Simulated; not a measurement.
**C5H11NO (pivalamide) at B3LYP/6-31G(d) (spherical functions)**

What is the vertical ionisation energy of C5H11NO (pivalamide) at B3LYP/6-31G* (spherical functions)? 

Program for the calculation: unnamed code.

41 further runs of the same task are left out: 41 set aside as unsound or not needed. Runs told in other sessions of the task aren't counted.

**1. The structure to begin with**

C5H11NO: 18 atoms, total charge 0, spin state singlet. SMILES: `CC(C)(C)C(N)=O`. Geometry: relaxed at PBE0-D4/def2-TZVP. This is one conformer, not always the lowest.

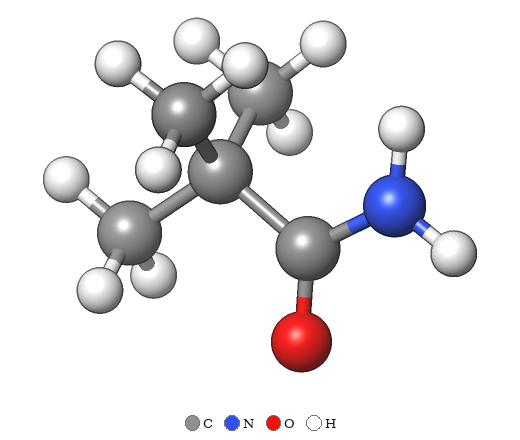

The structure, seen from a chosen angle (carbon grey, nitrogen blue, oxygen red, hydrogen white).

**2. The energy at B3LYP/6-31G(d) (spherical functions)**

Contents of molecule.yaml:

```yaml
crystal:
  periodic: [false, false, false]
  atoms:
    - symbol: C
      position_ang: [0.918060, 0.700260, 0.996660]
    - symbol: C
      position_ang: [0.192170, -0.181260, -0.022070]
    - symbol: C
      position_ang: [1.208200, -1.020090, -0.784020]
    - symbol: C
      position_ang: [-0.797590, -1.102890, 0.694390]
    - symbol: C
      position_ang: [-0.562240, 0.700160, -1.026400]
    - symbol: "N"
      position_ang: [-1.501100, 1.525570, -0.497840]
    - symbol: O
      position_ang: [-0.347760, 0.672000, -2.220030]
    - symbol: H
      position_ang: [1.509780, 0.074700, 1.669990]
    - symbol: H
      position_ang: [1.596660, 1.397820, 0.500400]
    - symbol: H
      position_ang: [0.228230, 1.282520, 1.612750]
    - symbol: H
      position_ang: [0.718610, -1.650840, -1.526710]
    - symbol: H
      position_ang: [1.755670, -1.658930, -0.086270]
    - symbol: H
      position_ang: [1.921760, -0.387790, -1.313600]
    - symbol: H
      position_ang: [-1.354060, -1.713230, -0.020580]
    - symbol: H
      position_ang: [-0.256340, -1.776160, 1.364200]
    - symbol: H
      position_ang: [-1.520540, -0.549250, 1.298660]
    - symbol: H
      position_ang: [-1.692860, 1.569210, 0.484550]
    - symbol: H
      position_ang: [-2.016650, 2.118190, -1.124070]
basis:
  gaussian:
    orbitals: 6-31G_st_-spherical.json
hamiltonian:
  xc: {name: B3LYP}
accuracy: high
output: {orbitals: {seedname: orbitals}}
```

The basis set 6-31G* is read from a file made from the Basis Set Exchange's data (not shown).

Run with:

```
$ dft run molecule.yaml --threads 1 --pin off --max-ram 3480MiB --events-out events.jsonl --progress --plain --runs-dir runs
```

Log:

```text
Warning: RAYON_NUM_THREADS=1 ignored (pool sized by the plan → 1); use --threads N
Functional definition: B3LYP
  name "B3LYP"
  parameter a0 = 0.2
  parameter ax = 0.72
  parameter ac = 0.81
  exchange = (1 - a0 - ax)*slater_x + ax*b88_x + a0*exact_x
  correlation = (1 - ac)*vwn_rpa_c + ac*lyp_c
3081 factors; integrals over basis functions are off by at most 3.2e-9 eV
mean field evaluation 1: about -8889.1084 eV, gradient 7.7e1 eV
mean field evaluation 2: about -8880.9512 eV, gradient 9.9e1 eV
mean field evaluation 4: about -8901.6409 eV, gradient 4.2e0 eV
mean field evaluation 8: about -8902.0840 eV, gradient 3.2e-1 eV
mean field evaluation 16: about -8902.0842 eV, gradient 5.4e-5 eV
mean field -8902.08418923 eV, -327.1455599050 hartree, gradient 7.9e-8 eV, S^2 0.000000; 0 other end points of the search recorded, 0 dependent functions left out
reference -8902.08422993 eV, -327.1455614006 hartree; 28, 28 occupied and 92, 92 virtual orbitals, 3081 factors
Total energy: -8902.08422993 eV, -327.1455614006 hartree
```

Run time: 24 s. Hardware: 1 thread of Arm Neoverse V1, shared host; peak memory 0.57 GiB.

**3. The doublet cation, same level**

Contents of run.yaml:

```yaml
basis:
  gaussian: {orbitals: 6-31G_st_-spherical.json}
crystal:
  periodic: [false, false, false]
  atoms:
    - {symbol: C, position_ang: [0.918060, 0.700260, 0.996660]}
    - {symbol: C, position_ang: [0.192170, -0.181260, -0.022070]}
    - {symbol: C, position_ang: [1.208200, -1.020090, -0.784020]}
    - {symbol: C, position_ang: [-0.797590, -1.102890, 0.694390]}
    - {symbol: C, position_ang: [-0.562240, 0.700160, -1.026400]}
    - {symbol: "N", position_ang: [-1.501100, 1.525570, -0.497840]}
    - {symbol: O, position_ang: [-0.347760, 0.672000, -2.220030]}
    - {symbol: H, position_ang: [1.509780, 0.074700, 1.669990]}
    - {symbol: H, position_ang: [1.596660, 1.397820, 0.500400]}
    - {symbol: H, position_ang: [0.228230, 1.282520, 1.612750]}
    - {symbol: H, position_ang: [0.718610, -1.650840, -1.526710]}
    - {symbol: H, position_ang: [1.755670, -1.658930, -0.086270]}
    - {symbol: H, position_ang: [1.921760, -0.387790, -1.313600]}
    - {symbol: H, position_ang: [-1.354060, -1.713230, -0.020580]}
    - {symbol: H, position_ang: [-0.256340, -1.776160, 1.364200]}
    - {symbol: H, position_ang: [-1.520540, -0.549250, 1.298660]}
    - {symbol: H, position_ang: [-1.692860, 1.569210, 0.484550]}
    - {symbol: H, position_ang: [-2.016650, 2.118190, -1.124070]}
total_charge: 1
magnetization: {spin_polarized: true, initial_magnetization: 1}
hamiltonian: {xc: {name: B3LYP}}
accuracy: high
output: {orbitals: {seedname: orbitals}}
```

The basis set 6-31G* is read from a file made from the Basis Set Exchange's data (not shown).

Run with:

```
$ dft run run.yaml --threads 1 --pin off --max-ram 3480MiB --events-out events.jsonl --progress --plain --runs-dir runs
```

Log, cut to the lines that bear on the results:

```text
Warning: RAYON_NUM_THREADS=1 ignored (pool sized by the plan → 1); use --threads N
[... 7 set-up lines as earlier in the session ...]
3082 factors; integrals over basis functions are off by at most 3.2e-9 eV
mean field evaluation 1: about -8875.2979 eV, gradient 5.9e1 eV
mean field evaluation 2: about -8853.4128 eV, gradient 9.0e1 eV
mean field evaluation 4: about -8890.0884 eV, gradient 2.4e1 eV
mean field evaluation 8: about -8892.6196 eV, gradient 1.0e0 eV
mean field evaluation 16: about -8893.0376 eV, gradient 3.8e-2 eV
mean field evaluation 32: about -8893.0378 eV, gradient 1.5e-5 eV
mean field -8893.03783519 eV, -326.8131125257 hartree, gradient 7.2e-8 eV, S^2 0.754732; 2 other end points of the search recorded, 0 dependent functions left out
reference -8893.03787290 eV, -326.8131139115 hartree; 28, 27 occupied and 92, 93 virtual orbitals, 3082 factors
Total energy: -8893.03787290 eV, -326.8131139115 hartree
```

Wall time 59 s (1 thread of Arm Neoverse V1, shared host); peak memory 0.78 GiB.

**4. Outcome**

Level: B3LYP/6-31G* (spherical functions).

```
                                          quantity          value
                     singlet C5H11NO: total energy  -327.14556 Eh
                      singlet C5H11NO: HOMO energy       -6.47 eV
                      singlet C5H11NO: LUMO energy        1.10 eV
                    singlet C5H11NO: HOMO–LUMO gap        7.57 eV
                      doublet cation: total energy  -326.81311 Eh
doublet cation: HOMO energy (highest over α and β)      -13.98 eV
 doublet cation: LUMO energy (lowest over α and β)      -11.56 eV
                              doublet cation: ⟨S²⟩          0.755
vertical ionisation energy (to the doublet cation)       9.046 eV
```

**Reading.** The vertical ionisation energy comes to 9.05 eV (209 kcal/mol). −ε(HOMO) before ionisation, 6.47 eV, is 2.57 eV below this ionisation energy.
